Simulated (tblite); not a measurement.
```xyz
24
charge 0, multiplicity 1
C    -0.6039    0.0103   -0.1482
C     0.6031   -0.0213   -0.1813
C     2.0135   -0.0550   -0.2241
C     2.6898   -1.2766   -0.2262
C     4.0697   -1.3018   -0.2709
C     4.7894   -0.1181   -0.3116
C     4.1231    1.0974   -0.3092
C     2.7433    1.1347   -0.2670
C    -2.0144    0.0490   -0.1115
C    -2.6949    1.2072   -0.4929
C    -4.0751    1.2395   -0.4596
C    -4.7904    0.1265   -0.0464
C    -4.1198   -1.0244    0.3365
C    -2.7399   -1.0694    0.3042
H     2.1235   -2.1960   -0.1949
H     4.5890   -2.2491   -0.2747
H     5.8686   -0.1423   -0.3449
H     4.6836    2.0204   -0.3430
H     2.2177    2.0789   -0.2616
H    -2.1314    2.0716   -0.8135
H    -4.5981    2.1365   -0.7580
H    -5.8697    0.1560   -0.0226
H    -4.6776   -1.8908    0.6614
H    -2.2108   -1.9635    0.6010
```

Work out the structure from the coordinates.

Formula C14H10. As SMILES it reads `C(#Cc1ccccc1)c1ccccc1`. Independent rings (smallest set): 2 of 6 members, 2 of them aromatic. Among its groups: alkyne. The point group is D2. Coordination: 2 C linear; 12 C trigonal planar.

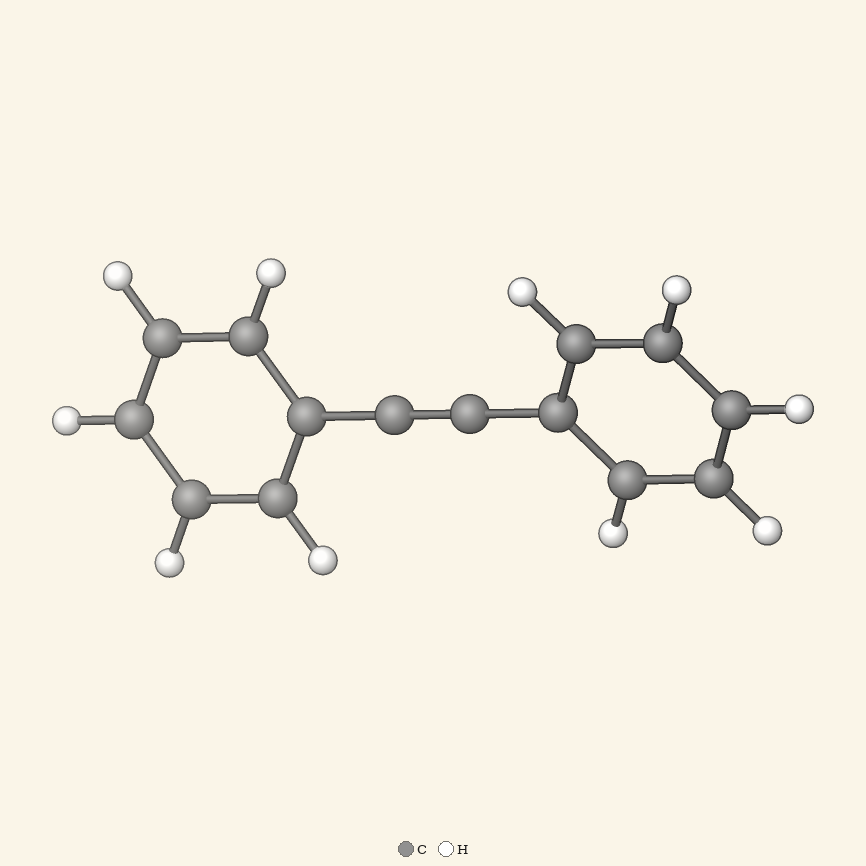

Figure made from data computed with tblite.

The GFN2-xTB harmonic vibrations run behind this (24 atoms in its input) took 2.3 s of wall time on 2 threads of Intel Xeon Platinum 8259CL, with a peak memory of 0.18 GiB. The host was shared, so the time is rough.
